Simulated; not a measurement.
**CH9NSn: nudged elastic band**

- system: CH9NSn
- method: RKS B3LYP-D4/def2-SVP

It belongs to a series of runs on one base structure; here: band between the two ends.

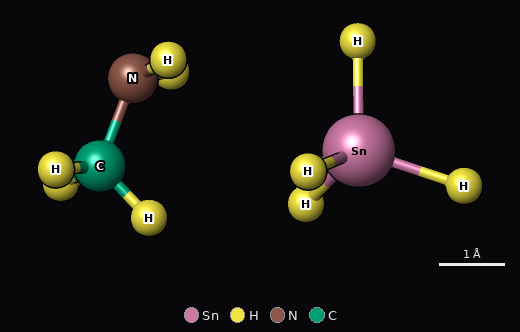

*The input geometry (ball-and-stick view, seen on its broad side). Sticks mark near contacts.*

**Key numbers**

- outcome: converged
- highest image above the start: 1.693 eV
- highest image above the end: 1.252 eV
- hardware: 2 threads of Arm Neoverse V1, 24 GiB of memory available, shared host
- wall time: 5.6 min (CPU time 11 min)
- peak memory: 0.22 GiB

Whether the highest image is a saddle point, and of what order, was not checked.

**Input**
```yaml
crystal:
  periodic: [false, false, false]
  atoms:
    - { symbol: Sn, position_ang: [-1.646983, 1.244463, -0.625133] }
    - { symbol: H, position_ang: [-0.164972, 2.065987, -0.354076] }
    - { symbol: H, position_ang: [-1.357391, -0.180563, -1.536871] }
    - { symbol: H, position_ang: [-2.361266, 0.829953, 0.880575] }
    - { symbol: H, position_ang: [-2.716366, 2.26962, -1.493981] }
    - { symbol: H, position_ang: [0.546694, 0.016643, 1.548863] }
    - { symbol: "N", position_ang: [0.671598, -0.931614, 1.197049] }
    - { symbol: C, position_ang: [1.607482, -0.981868, 0.084136] }
    - { symbol: H, position_ang: [-0.247219, -1.287298, 0.93956] }
    - { symbol: H, position_ang: [1.339008, -0.378652, -0.809864] }
    - { symbol: H, position_ang: [1.728796, -2.025568, -0.25107] }
    - { symbol: H, position_ang: [2.600618, -0.641102, 0.420715] }
basis:
  gaussian: { orbitals: def2-SVP }
hamiltonian:
  xc: b3lyp
  dispersion: d4
neb:
  order_check: false
  images: 5
  f_tol: 0.05
  max_iterations: 60
  final_atoms:
    - { symbol: Sn, position_ang: [-1.70096688, 0.14190924, -0.69342656] }
    - { symbol: H, position_ang: [1.34226087, 1.92133481, 2.35017809] }
    - { symbol: H, position_ang: [-2.28667332, -1.24263783, -1.55188088] }
    - { symbol: H, position_ang: [-2.83724919, 0.63846737, 0.49310027] }
    - { symbol: H, position_ang: [-1.31764238, 1.39165905, -1.80678338] }
    - { symbol: H, position_ang: [0.9859579, 1.47608985, 1.83891076] }
    - { symbol: "N", position_ang: [0.04811021, -0.24517346, 0.33144303] }
    - { symbol: C, position_ang: [1.2141826, -0.73874371, -0.38552061] }
    - { symbol: H, position_ang: [-0.11711595, -0.77711117, 1.18494818] }
    - { symbol: H, position_ang: [1.43314573, -0.08305984, -1.24564727] }
    - { symbol: H, position_ang: [1.12914657, -1.77359117, -0.78025777] }
    - { symbol: H, position_ang: [2.10684282, -0.70914213, 0.26483915] }
  initial_path:
    images:
      - { positions_ang: [[-1.646983, 1.244463, -0.625133], [-0.164972, 2.065987, -0.354076], [-1.357391, -0.180563, -1.536871], [-2.361266, 0.829953, 0.880575], [-2.716366, 2.26962, -1.493981], [0.546694, 0.016643, 1.548863], [0.671598, -0.931614, 1.197049], [1.607482, -0.981868, 0.084136], [-0.247219, -1.287298, 0.93956], [1.339008, -0.378652, -0.809864], [1.728796, -2.025568, -0.25107], [2.600618, -0.641102, 0.420715]] }
      - { positions_ang: [[-1.61832205, 1.04085763, -0.54849175], [-0.18664862, 1.94309149, 0.1198365], [-1.57419892, -0.36139029, -1.47834383], [-2.55276744, 0.84901589, 0.78541196], [-2.24398974, 2.13496834, -1.51184412], [0.48406621, 0.31486321, 1.39369544], [0.5994685, -0.73582263, 0.99937856], [1.583388, -0.94719295, -0.00546242], [-0.09339956, -1.19813895, 1.06729899], [1.4802684, -0.30988311, -0.86730914], [1.57783696, -1.96470453, -0.37787558], [2.54429728, -0.76566312, 0.42360839]] }
      - { positions_ang: [[-1.5896611, 0.83725227, -0.47185049], [-0.20832523, 1.82019599, 0.59374901], [-1.79100684, -0.54221757, -1.41981667], [-2.74426888, 0.86807877, 0.69024893], [-1.77161348, 2.00031668, -1.52970724], [0.42143842, 0.61308343, 1.23852787], [0.52733899, -0.54003126, 0.80170812], [1.55929399, -0.9125179, -0.09506083], [0.06041988, -1.1089799, 1.19503797], [1.62152879, -0.24111422, -0.92475428], [1.42687791, -1.90384105, -0.50468117], [2.48797656, -0.89022424, 0.42650177]] }
      - { positions_ang: [[-1.56100016, 0.6336469, -0.39520924], [-0.23000185, 1.69730048, 1.06766151], [-2.00781476, -0.72304486, -1.3612895], [-2.93577032, 0.88714166, 0.59508589], [-1.29923723, 1.86566503, -1.54757036], [0.35881063, 0.91130364, 1.08336031], [0.45520949, -0.34423989, 0.60403768], [1.53519999, -0.87784285, -0.18465925], [0.21423932, -1.01982085, 1.32277696], [1.76278919, -0.17234533, -0.98219941], [1.27591887, -1.84297758, -0.63148675], [2.43165584, -1.01478536, 0.42939516]] }
      - { positions_ang: [[-1.60765573, 0.46973435, -0.49461501], [0.29408572, 1.77197859, 1.49516704], [-2.10076761, -0.89624252, -1.42481996], [-2.90292994, 0.80425023, 0.56109069], [-1.30537228, 1.70766303, -1.6339747], [0.56785972, 1.09956571, 1.33521046], [0.31950973, -0.31121774, 0.5131728], [1.42819419, -0.83147647, -0.25161304], [0.10378756, -0.93891762, 1.27683403], [1.65290804, -0.1425835, -1.07001537], [1.22699477, -1.81984878, -0.68107709], [2.32338484, -0.91290428, 0.37454316]] }
      - { positions_ang: [[-1.6543113, 0.30582179, -0.59402079], [0.8181733, 1.8466567, 1.92267256], [-2.19372046, -1.06944017, -1.48835042], [-2.87008957, 0.7213588, 0.52709548], [-1.31150733, 1.54966104, -1.72037904], [0.77690881, 1.28782778, 1.58706061], [0.18380997, -0.2781956, 0.42230791], [1.3211884, -0.78511009, -0.31856682], [-0.0066642, -0.85801439, 1.2308911], [1.54302688, -0.11282167, -1.15783132], [1.17807067, -1.79671998, -0.73066743], [2.21511383, -0.81102321, 0.31969115]] }
      - { positions_ang: [[-1.70096688, 0.14190924, -0.69342656], [1.34226087, 1.92133481, 2.35017809], [-2.28667332, -1.24263783, -1.55188088], [-2.83724919, 0.63846737, 0.49310027], [-1.31764238, 1.39165905, -1.80678338], [0.9859579, 1.47608985, 1.83891076], [0.04811021, -0.24517346, 0.33144303], [1.2141826, -0.73874371, -0.38552061], [-0.11711595, -0.77711117, 1.18494818], [1.43314573, -0.08305984, -1.24564727], [1.12914657, -1.77359117, -0.78025777], [2.10684282, -0.70914213, 0.26483915]] }
```

Launch command:
```bash
dft run input.yaml --threads 2 --pin off --max-ram 3072MiB --backend cpu --events-out ev --progress --plain --runs-dir out
```

**Output**
```
Engine: dft, aarch64-unknown-linux-gnu
Functional definition: B3LYP
  parameter a0 = 0.2
  parameter ax = 0.72
  parameter ac = 0.81
  exchange = (1 - a0 - ax)*slater_x + ax*b88_x + a0*exact_x
  correlation = (1 - ac)*vwn_rpa_c + ac*lyp_c
1193 factors; integrals over basis functions are off by at most 3.3e-4 eV
mean field evaluation 1: about -8498.1528 eV, gradient 5.1e1 eV
mean field evaluation 2: about -8491.0805 eV, gradient 7.4e1 eV
mean field evaluation 4: about -8504.0589 eV, gradient 3.7e0 eV
mean field evaluation 8: about -8504.1035 eV, gradient 5.9e-2 eV
mean field -8504.10351830 eV, -312.5200400091 hartree, gradient 3.9e-5 eV, S^2 0.000000; 0 other end points of the search recorded, 0 dependent functions left out
the calculation of the forces begins
reference -8504.10380661 eV, -312.5200506045 hartree; 22, 22 occupied and 77, 77 virtual orbitals, 1193 factors
1194 factors; integrals over basis functions are off by at most 8.7e-4 eV
mean field evaluation 16: about -8496.3186 eV, gradient 5.6e1 eV
mean field -8503.62927073 eV, -312.5026117322 hartree, gradient 6.8e-6 eV, S^2 0.000000; 0 other end points of the search recorded, 0 dependent functions left out
[... from here on the field's lines of each further geometry are left out, up to the last ...]
NEB iter   1: max|band force component| = 1.395e1 eV/Å  barrier→ = 3.1950 eV  barrier← = 2.7538 eV  Δτ_max = 0.2000 Å  (176 SCF iters)
NEB iter   2: max|band force component| = 3.330e0 eV/Å  barrier→ = 1.8854 eV  barrier← = 1.4442 eV  Δτ_max = 0.1992 Å  (141 SCF iters)
NEB iter   3: max|band force component| = 1.455e0 eV/Å  barrier→ = 1.7822 eV  barrier← = 1.3410 eV  Δτ_max = 0.2000 Å  (138 SCF iters)
NEB iter   4: max|band force component| = 2.455e0 eV/Å  barrier→ = 1.8189 eV  barrier← = 1.3777 eV  Δτ_max = 0.1010 Å  (138 SCF iters)
NEB iter   5: max|band force component| = 1.121e0 eV/Å  barrier→ = 1.7071 eV  barrier← = 1.2659 eV  Δτ_max = 0.2000 Å  (128 SCF iters)
NEB iter   6: max|band force component| = 4.699e0 eV/Å  barrier→ = 1.6103 eV  barrier← = 1.1692 eV  Δτ_max = 0.0996 Å  (130 SCF iters)
NEB iter   7: max|band force component| = 1.282e0 eV/Å  barrier→ = 1.3845 eV  barrier← = 0.9433 eV  Δτ_max = 0.1454 Å  (129 SCF iters)
NEB iter   8: max|band force component| = 6.716e-1 eV/Å  barrier→ = 1.1136 eV  barrier← = 0.6724 eV  Δτ_max = 0.1035 Å  (129 SCF iters)
NEB iter   9: max|band force component| = 1.109e0 eV/Å  barrier→ = 0.9762 eV  barrier← = 0.5350 eV  Δτ_max = 0.0514 Å  (126 SCF iters)
NEB iter  10: max|band force component| = 5.434e-1 eV/Å  barrier→ = 0.8945 eV  barrier← = 0.4533 eV  Δτ_max = 0.1029 Å  (119 SCF iters)
NEB iter  11: max|band force component| = 1.258e0 eV/Å  barrier→ = 0.9258 eV  barrier← = 0.4846 eV  Δτ_max = 0.0527 Å  (121 SCF iters)
NEB iter  12: max|band force component| = 8.517e-1 eV/Å  barrier→ = 0.8301 eV  barrier← = 0.3889 eV  CI = image 3  Δτ_max = 0.1039 Å  (121 SCF iters)
NEB iter  13: max|band force component| = 6.741e-1 eV/Å  barrier→ = 0.8844 eV  barrier← = 0.4432 eV  CI = image 3  Δτ_max = 0.2000 Å  (114 SCF iters)
NEB iter  14: max|band force component| = 2.348e0 eV/Å  barrier→ = 1.1915 eV  barrier← = 0.7503 eV  CI = image 3  Δτ_max = 0.0997 Å  (126 SCF iters)
NEB iter  15: max|band force component| = 1.756e0 eV/Å  barrier→ = 1.3571 eV  barrier← = 0.9159 eV  CI = image 3  Δτ_max = 0.2000 Å  (125 SCF iters)
NEB iter  16: max|band force component| = 7.871e-1 eV/Å  barrier→ = 1.7351 eV  barrier← = 1.2939 eV  CI = image 3  Δτ_max = 0.1987 Å  (136 SCF iters)
NEB iter  17: max|band force component| = 1.255e0 eV/Å  barrier→ = 1.7742 eV  barrier← = 1.3330 eV  CI = image 3  Δτ_max = 0.0999 Å  (129 SCF iters)
NEB iter  18: max|band force component| = 7.764e-1 eV/Å  barrier→ = 1.7266 eV  barrier← = 1.2854 eV  CI = image 3  Δτ_max = 0.1665 Å  (126 SCF iters)
NEB iter  19: max|band force component| = 9.108e-1 eV/Å  barrier→ = 1.7091 eV  barrier← = 1.2679 eV  CI = image 3  Δτ_max = 0.0818 Å  (123 SCF iters)
NEB iter  20: max|band force component| = 1.115e-1 eV/Å  barrier→ = 1.6989 eV  barrier← = 1.2577 eV  CI = image 3  Δτ_max = 0.0233 Å  (118 SCF iters)
NEB iter  21: max|band force component| = 1.089e-1 eV/Å  barrier→ = 1.6965 eV  barrier← = 1.2553 eV  CI = image 3  Δτ_max = 0.0379 Å  (109 SCF iters)
NEB iter  22: max|band force component| = 8.718e-2 eV/Å  barrier→ = 1.6950 eV  barrier← = 1.2538 eV  CI = image 3  Δτ_max = 0.0752 Å  (117 SCF iters)
NEB iter  23: max|band force component| = 1.174e-1 eV/Å  barrier→ = 1.6943 eV  barrier← = 1.2532 eV  CI = image 3  Δτ_max = 0.0375 Å  (112 SCF iters)
NEB iter  24: max|band force component| = 8.311e-2 eV/Å  barrier→ = 1.6935 eV  barrier← = 1.2524 eV  CI = image 3  Δτ_max = 0.0375 Å  (127 SCF iters)
NEB iter  25: max|band force component| = 4.424e-2 eV/Å  barrier→ = 1.6932 eV  barrier← = 1.2520 eV  CI = image 3  Δτ_max = 0.0291 Å  (115 SCF iters)
the calculation of the forces begins
reference -8503.61728778 eV, -312.5021713671 hartree; 22, 22 occupied and 77, 77 virtual orbitals, 1195 factors
1195 factors; integrals over basis functions are off by at most 1.1e-3 eV
mean field evaluation 928: about -8502.3248 eV, gradient 3.0e-3 eV
mean field -8502.32481226 eV, -312.4546737677 hartree, gradient 1.5e-5 eV, S^2 0.000000; 1 other end points of the search recorded, 0 dependent functions left out
the calculation of the forces begins
reference -8502.32509277 eV, -312.4546840765 hartree; 22, 22 occupied and 77, 77 virtual orbitals, 1195 factors
NEB iter  26: max|band force component| = 4.669e-2 eV/Å  barrier→ = 1.6933 eV  barrier← = 1.2521 eV  CI = image 3  Δτ_max = 0.0000 Å  (151 SCF iters)
```

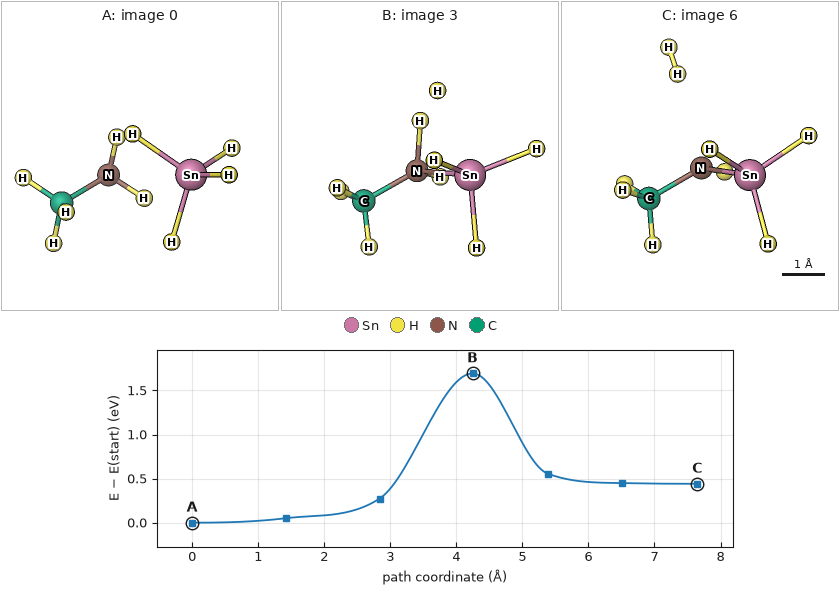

*Images of the last band (counted from 0; ball-and-stick, seen at a tilt) above the energy along the path; the line is a cubic interpolation that uses the forces.*

The highest image is number 3, 1.693 eV above the start and 1.252 eV above the end (the climbing image); the end lies 0.441 eV above the start. The path is 7.65 Å long. The band converged in 26 iterations.

```
Total energy: -8502.69114110 eV, -312.4681361046 hartree
Atom 0 at    -1.470697     0.553756    -0.367602 Å, force     0.007845     0.001640    -0.022056 eV/Å
Atom 1 at    -0.213010     1.839093     1.040377 Å, force    -0.026409    -0.021784     0.015380 eV/Å
Atom 2 at    -1.833458    -0.917922    -1.241334 Å, force    -0.000092     0.006760     0.001834 eV/Å
Atom 3 at    -2.800266     0.833452     0.677834 Å, force     0.006522     0.009593     0.008761 eV/Å
Atom 4 at    -1.111361     1.740488    -1.549136 Å, force    -0.003876    -0.006190    -0.003984 eV/Å
Atom 5 at     0.308123     0.880257     1.019111 Å, force     0.038241     0.016719    -0.038401 eV/Å
Atom 6 at     0.343487    -0.309101     0.600789 Å, force    -0.026212    -0.009594     0.043907 eV/Å
Atom 7 at     1.444666    -0.821275    -0.214465 Å, force    -0.000241     0.017717    -0.002551 eV/Å
Atom 8 at     0.092371    -0.963468     1.349346 Å, force     0.006174    -0.018400    -0.009255 eV/Å
Atom 9 at     1.789606    -0.024659    -0.893937 Å, force     0.003198    -0.003258    -0.001727 eV/Å
Atom 10 at     1.149075    -1.687572    -0.831707 Å, force    -0.005025     0.005483     0.005972 eV/Å
Atom 11 at     2.301463    -1.123049     0.410626 Å, force    -0.000123     0.001315     0.002121 eV/Å
Dipole moment:     0.194918    -0.515428    -0.057693 e Å
this run last wrote the band of iteration 26 to [file]; this run last wrote the band within `neb.f_tol` of iteration 25 to [file]
```

**The last band as extended XYZ (Å, eV, eV/Å)**
```
12
Properties=species:S:1:pos:R:3:forces:R:3 image=0 energy=-8504.38415
Sn   -1.6470    1.2445   -0.6251    0.0089  -0.0169   0.0037
H    -0.1650    2.0660   -0.3541   -0.0041  -0.0011  -0.0015
H    -1.3574   -0.1806   -1.5369   -0.0036   0.0110   0.0050
H    -2.3613    0.8300    0.8806    0.0015   0.0039  -0.0032
H    -2.7164    2.2696   -1.4940   -0.0025   0.0039  -0.0034
H     0.5467    0.0166    1.5489    0.0041  -0.0219  -0.0054
N     0.6716   -0.9316    1.1970    0.0025   0.0218  -0.0155
C     1.6075   -0.9819    0.0841    0.0177  -0.0004  -0.0071
H    -0.2472   -1.2873    0.9396   -0.0091  -0.0045   0.0022
H     1.3390   -0.3787   -0.8099   -0.0030  -0.0157   0.0215
H     1.7288   -2.0256   -0.2511   -0.0060   0.0213   0.0085
H     2.6006   -0.6411    0.4207   -0.0065  -0.0015  -0.0048
12
Properties=species:S:1:pos:R:3:forces:R:3 image=1 energy=-8504.33328
Sn   -1.7158    1.1404   -0.5596   -0.0048   0.0367  -0.0179
H    -0.3665    1.8599    0.2177    0.0111  -0.0064  -0.0235
H    -1.3028   -0.3843   -1.2277    0.0092   0.0170   0.0065
H    -2.9740    0.9305    0.5906    0.0067  -0.0015  -0.0028
H    -2.2345    2.1806   -1.8214   -0.0525   0.0133  -0.0100
H     0.8569    0.1203    1.5856    0.0106  -0.0257   0.0298
N     0.8613   -0.8337    1.2284    0.0357  -0.0205   0.0538
C     1.5834   -0.9322   -0.0286    0.0070  -0.0083   0.0026
H    -0.1080   -1.1304    1.1421   -0.0384   0.0031  -0.0464
H     1.3459   -0.1591   -0.7907   -0.0280  -0.0101   0.0063
H     1.3851   -1.9099   -0.4955    0.0218  -0.0181   0.0241
H     2.6690   -0.8820    0.1590    0.0216   0.0207  -0.0224
12
Properties=species:S:1:pos:R:3:forces:R:3 image=2 energy=-8504.11086
Sn   -1.5766    0.9312   -0.4236   -0.0438   0.1649  -0.0377
H    -0.4305    1.8447    0.5259   -0.0986   0.0224  -0.2346
H    -1.4730   -0.6220   -1.1776    0.1261   0.1430   0.0180
H    -2.9775    0.8854    0.5788   -0.0705   0.0138  -0.0380
H    -1.7519    2.0080   -1.7672   -0.2542   0.0986  -0.1000
H     0.6817    0.4062    1.2835    0.1594  -0.2276   0.0908
N     0.4646   -0.4795    0.8252    0.0929  -0.0533   0.1272
C     1.4886   -0.8721   -0.1337   -0.0177  -0.0101   0.0632
H     0.3050   -1.1856    1.5404    0.0808  -0.1103   0.0642
H     1.6962   -0.0354   -0.8218   -0.0394   0.0024   0.0402
H     1.1244   -1.7081   -0.7532   -0.0056  -0.0148   0.0360
H     2.4490   -1.1728    0.3233    0.0707  -0.0289  -0.0292
12
Properties=species:S:1:pos:R:3:forces:R:3 image=3 energy=-8502.69086
Sn   -1.4707    0.5538   -0.3676    0.0078   0.0016  -0.0221
H    -0.2130    1.8391    1.0404   -0.0264  -0.0218   0.0154
H    -1.8335   -0.9179   -1.2413   -0.0001   0.0068   0.0018
H    -2.8003    0.8335    0.6778    0.0065   0.0096   0.0088
H    -1.1114    1.7405   -1.5491   -0.0039  -0.0062  -0.0040
H     0.3081    0.8803    1.0191    0.0382   0.0167  -0.0384
N     0.3435   -0.3091    0.6008   -0.0262  -0.0096   0.0439
C     1.4447   -0.8213   -0.2145   -0.0002   0.0177  -0.0026
H     0.0924   -0.9635    1.3493    0.0062  -0.0184  -0.0093
H     1.7896   -0.0247   -0.8939    0.0032  -0.0033  -0.0017
H     1.1491   -1.6876   -0.8317   -0.0050   0.0055   0.0060
H     2.3015   -1.1230    0.4106   -0.0001   0.0013   0.0021
12
Properties=species:S:1:pos:R:3:forces:R:3 image=4 energy=-8503.82752
Sn   -1.4613    0.2750   -0.4614    0.0021  -0.0966  -0.0388
H     0.0740    2.2379    1.4336    0.0834   0.1228   0.1045
H    -2.0897   -0.9690   -1.4742   -0.0740  -0.0270  -0.0769
H    -2.5969    0.7090    0.7513    0.0514  -0.0455   0.0010
H    -1.0014    1.6338   -1.4062    0.0323  -0.0517   0.0234
H     0.3112    1.5140    1.3097   -0.0109   0.2086   0.0883
N     0.2440   -0.4306    0.4851   -0.0277  -0.0330  -0.0302
C     1.3719   -0.8920   -0.3086   -0.0288  -0.0152  -0.0150
H     0.0290   -1.0707    1.2482   -0.0190  -0.0284  -0.0270
H     1.7167   -0.0845   -0.9781   -0.0138  -0.0128  -0.0096
H     1.1750   -1.7812   -0.9438    0.0255  -0.0249  -0.0219
H     2.2276   -1.1416    0.3442   -0.0205   0.0038   0.0023
12
Properties=species:S:1:pos:R:3:forces:R:3 image=5 energy=-8503.93533
Sn   -1.5681    0.2007   -0.5894    0.0000  -0.0025  -0.0023
H     0.6934    2.3115    2.0815    0.0087   0.0021   0.0082
H    -2.2282   -1.0553   -1.5796   -0.0013  -0.0024  -0.0023
H    -2.6690    0.6347    0.6530   -0.0020  -0.0021  -0.0028
H    -1.1226    1.5367   -1.5711   -0.0021  -0.0019  -0.0031
H     0.6272    1.6591    1.6862    0.0030   0.0023   0.0043
N     0.1598   -0.3863    0.3749   -0.0002  -0.0006  -0.0020
C     1.2855   -0.8899   -0.3979   -0.0026   0.0019   0.0001
H    -0.0332   -0.9784    1.1816   -0.0017   0.0018  -0.0008
H     1.5574   -0.1644   -1.1837   -0.0016  -0.0014  -0.0017
H     1.1217   -1.8666   -0.9016   -0.0001  -0.0006   0.0021
H     2.1761   -1.0017    0.2460    0.0000   0.0032   0.0003
12
Properties=species:S:1:pos:R:3:forces:R:3 image=6 energy=-8503.94297
Sn   -1.7010    0.1419   -0.6934    0.0050  -0.0063  -0.0032
H     1.3423    1.9213    2.3502   -0.0055  -0.0086  -0.0092
H    -2.2867   -1.2426   -1.5519    0.0019   0.0042   0.0005
H    -2.8372    0.6385    0.4931    0.0031   0.0030  -0.0026
H    -1.3176    1.3917   -1.8068   -0.0051  -0.0011   0.0035
H     0.9860    1.4761    1.8389    0.0049   0.0082   0.0083
N     0.0481   -0.2452    0.3314   -0.0147   0.0156   0.0076
C     1.2142   -0.7387   -0.3855    0.0072  -0.0095  -0.0046
H    -0.1171   -0.7771    1.1849    0.0028  -0.0076  -0.0024
H     1.4331   -0.0831   -1.2456   -0.0023  -0.0009   0.0006
H     1.1291   -1.7736   -0.7803    0.0004   0.0012   0.0025
H     2.1068   -0.7091    0.2648    0.0022   0.0017  -0.0010
```
